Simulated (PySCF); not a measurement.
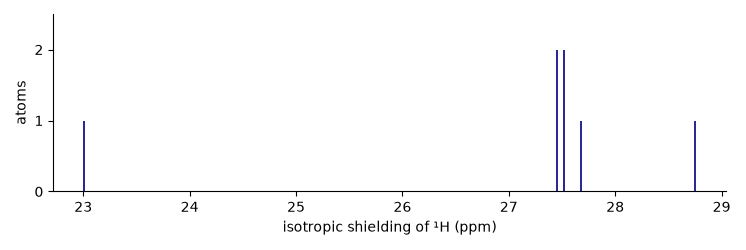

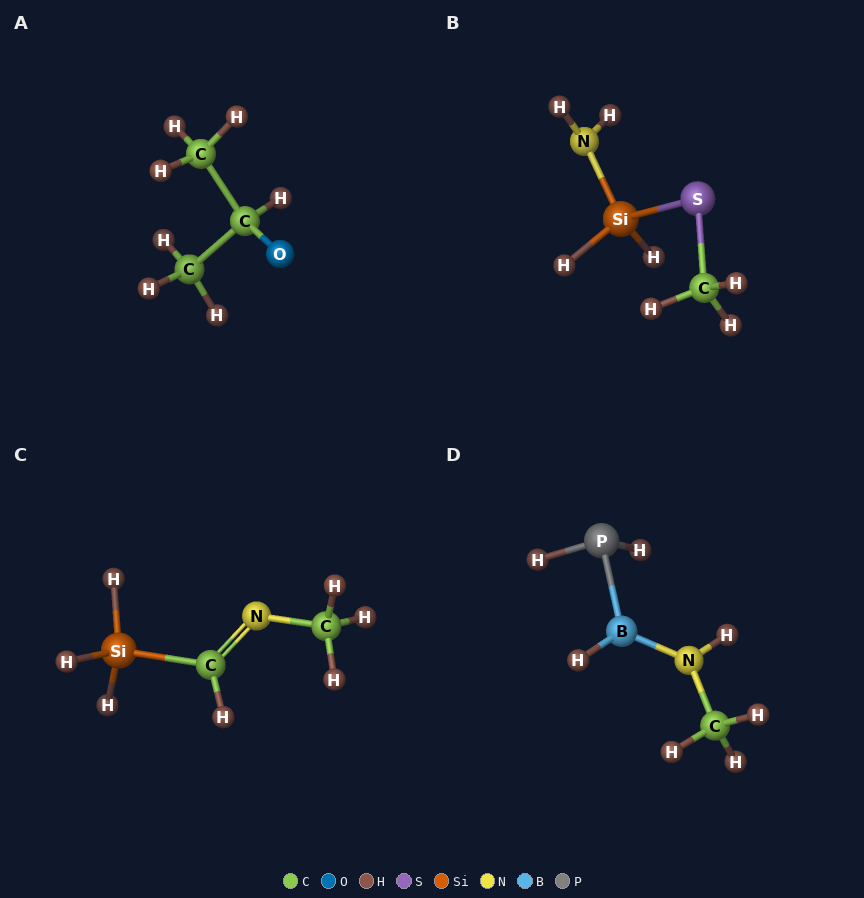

The sticks are computed shieldings of one of the molecules, for one fixed geometry (GFN2-xTB) with near-equal lines merged to their mean. Low shielding means a high chemical shift. Method: GIAO PBE0/pcSseg-1 NMR shielding, non-relativistic, gas phase (PySCF 2.14.0).

Which molecule gives this pattern?

C, `C/N=C/[SiH3]`. Its 7 H atoms give lines at 23.00, 27.45 (2 atoms), 27.52 (2 atoms), 27.68, 28.75 ppm.

The geometry is semi-empirical. Around B, P, Si such bond lengths and angles can be off by a tenth of an ångström or more and by several degrees, and values that hang on the shape move with them.

Cost: 4 timed runs behind this (PBE0/pcSseg-1 NMR shielding; inputs of 11 atoms) needed 6.2 to 8 s of wall time each, on one thread (processor not recorded).
